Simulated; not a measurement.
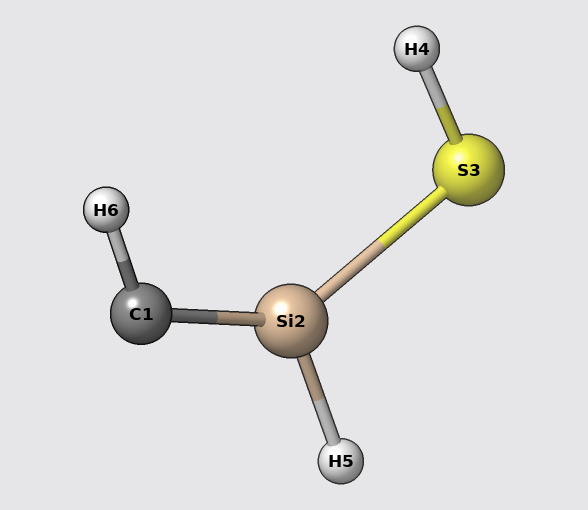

Numbered structure. State: charge −1, singlet. The geometry was computed by an optimisation with PBE0-D4/def2-TZVPD. No frequency run is at hand to confirm it as a minimum.

What are the angles Si2–C1–H6, C1–Si2–S3, C1–Si2–H5, S3–Si2–H5, Si2–S3–H4?

```csv
angle,degrees
Si2–C1–H6,121.6
C1–Si2–S3,139.7
C1–Si2–H5,122.6
S3–Si2–H5,97.7
Si2–S3–H4,94.2
```

Timing: the PBE0-D4/def2-TZVPD run behind this (6 atoms in its input) needed 30 s of wall time on 2 threads of Arm Neoverse V1. The host was shared with other jobs. The program was a development build.
